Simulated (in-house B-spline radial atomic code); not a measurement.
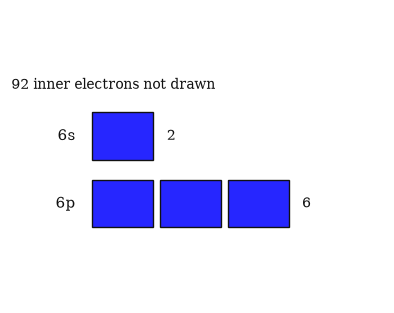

The outer shells of the closed core: a box for each of the 2l + 1 orbitals, shaded by the share of the shell that is filled, with the electron count at the right.

# Many-body perturbation calculation, with input and output: Bh⁵⁺

- system: Bh⁵⁺, core [Rn] 5f14.
- method: configuration interaction of two valence electrons with many-body perturbation theory for the core (screened one- and two-electron correlation potentials), Breit and QED, no-pair Dirac, B-spline basis (in-house B-spline radial atomic code)

**Input file**
```
basis_form = 3
Z = 107
core_configuration = [Rn] 5f14
rms_radius = 5.973322202599964
mass_number = 270
speed_of_light = 137.035999084
box_radius = 12.857
lmax = 6
intervals = 62
virtual_cutoff = 22898.0
```

Launched within a batch (the task file carries these settings):
```bash
python <driver script> task.json out
```

The program writes its results to a structured record and prints no log; tables and figures of this report are taken from that record.

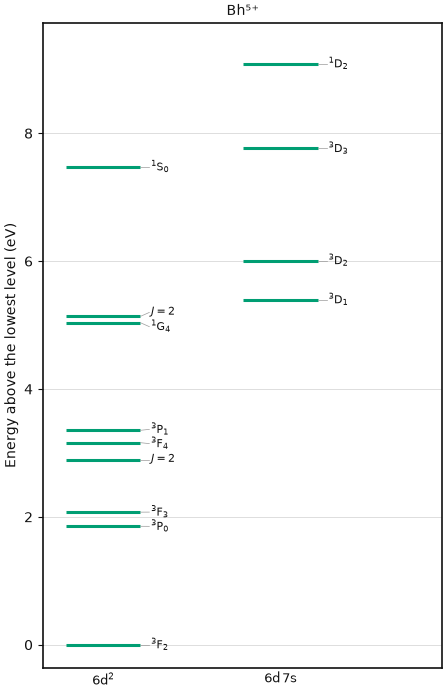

Levels of Bh⁵⁺, two electrons outside the core [Rn] 5f¹⁴. CI+MBPT: configuration interaction in the frozen-core Dirac–Hartree–Fock potential with screened core-valence correlation, Breit and QED terms; computed with a B-spline radial code. The lowest level is 6d² ³F₂. The first excited level, 6d² ³P₀, lies at 1.85 eV. The ground term spreads over 3.16 eV in the order J = 2, 3, 4, a normal multiplet. All levels drawn have even parity, so no electric dipole line joins them. The ionisation energy is 62.61 eV, against 60.49 eV from CI without core-valence correlation and a semi-empirical value of 62.10 eV.

```
                           Level  E (eV)
                         6d² ³F₂       0
                         6d² ³P₀   1.853
                         6d² ³F₃   2.074
6d² J = 2 (even, mixed, level 4)   2.896
                         6d² ³F₄   3.160
                         6d² ³P₁   3.354
                         6d² ¹G₄   5.037
6d² J = 2 (even, mixed, level 8)   5.136
                       6d 7s ³D₁   5.396
                       6d 7s ³D₂   6.008
                         6d² ¹S₀   7.472
                       6d 7s ³D₃   7.762
                       6d 7s ¹D₂   9.085
```

**Results in brief**

| quantity | value |
| --- | --- |
| outcome | converged |
| hardware | 1 CPU thread, shared host |
| wall time | 4.5 min |

**Notes**

To bear in mind: levels with the lowest nd electron over a p6 core lie up to 1200 cm⁻¹ too low for each such electron near neutrality.
